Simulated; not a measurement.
# K on the Pb(111) surface

K atoms on one face of a Pb(111) slab of four planes, one for every nine atoms of the outermost plane. The atoms were relaxed with LDA. Deeper planes are drawn paler.

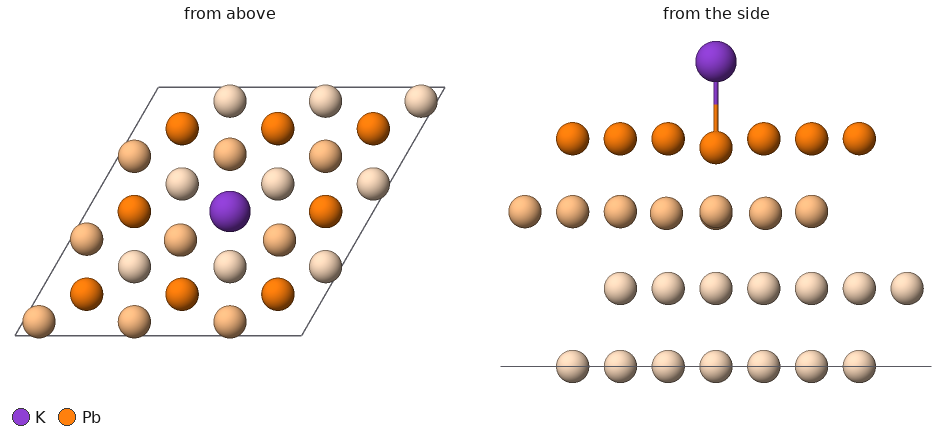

Each K sits on top of one atom, 2.86 Å above the outermost plane of Pb, with K–Pb distances of 3.15 Å. Whether another site would be lower in energy isn't told by this run.

Measured cost: 15 min on 4 threads of Arm Neoverse V1, shared host (relaxation of atoms, LDA, KPb36, 37 atoms, k-mesh 4×4×1, cutoff 420 eV).
